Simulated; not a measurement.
# The band structure of arsenene 3 layers in an electric field

Arsenene 3 layers; a = 3.569 Å in the plane. Computed with PBE (a plane-wave cutoff of 420 eV and 18 × 18 × 1 k-points). The field stands at right angles to the layer. Each panel has its zero at its own valence-band top.

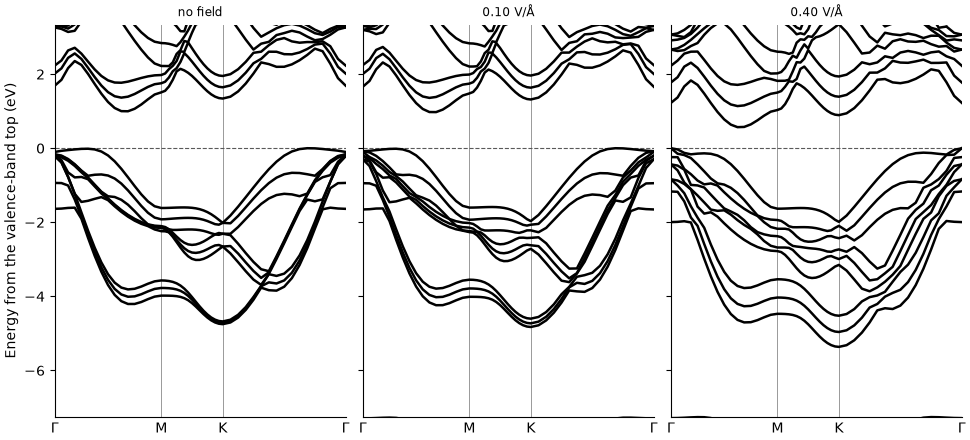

| field | gap on the path (eV) | smallest vertical gap (eV) | valence top | conduction bottom |
| --- | --- | --- | --- | --- |
| no field | 1.00 | 1.44 | between Γ and K (about 31 % of the way from Γ) | between M and Γ (about 31 % of the way from M) |
| 0.10 V/Å | 0.98 | 1.41 | between Γ and K (about 31 % of the way from Γ) | between M and Γ (about 31 % of the way from M) |
| 0.40 V/Å | 0.57 | 1.07 | Γ | between M and Γ (about 38 % of the way from M) |

The gap on this path is largest with no field, 1.00 eV, and smallest with 0.40 V/Å, 0.57 eV. Gaps from PBE tend to fall short of measured ones, often by a third or more. The run leaves out spin–orbit coupling, which splits some of these bands by up to a few tenths of an eV.

Run times and hardware (PBE-D3(BJ), As, 6 atoms, k-mesh 18×18×1, cutoff 420 eV), all on 4 threads of Intel Xeon Platinum 8488C (Sapphire Rapids), shared host:

| run | runs | wall time |
| --- | --- | --- |
| SCF, bands and DOS | 1 | 24 s |
| SCF and bands | 2 | 24 to 29 s each |
